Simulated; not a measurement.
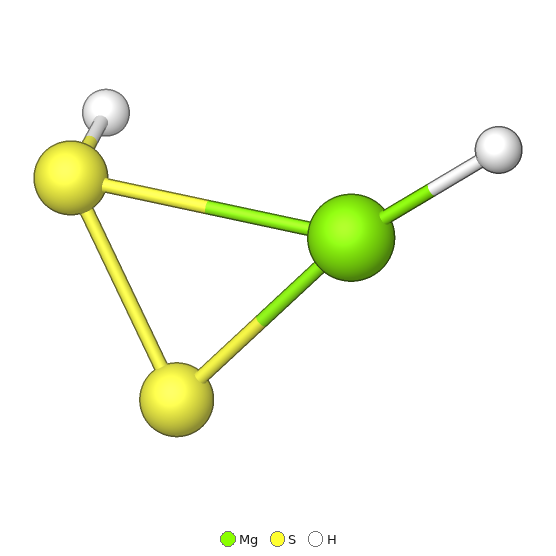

Computed geometry: PBE-D4/def2-SVP optimisation. No frequency run is at hand to confirm it as a minimum. Properties computed with RKS PBE-D4/def2-SVP.

Computed properties:

The species is H₂MgS₂.
- dipole moment: 1.30 D

The run behind this (5 atoms in its input) needed 9.5 s of wall time on 2 threads of Arm Neoverse V2. The host was shared with other jobs. The program was a development build.
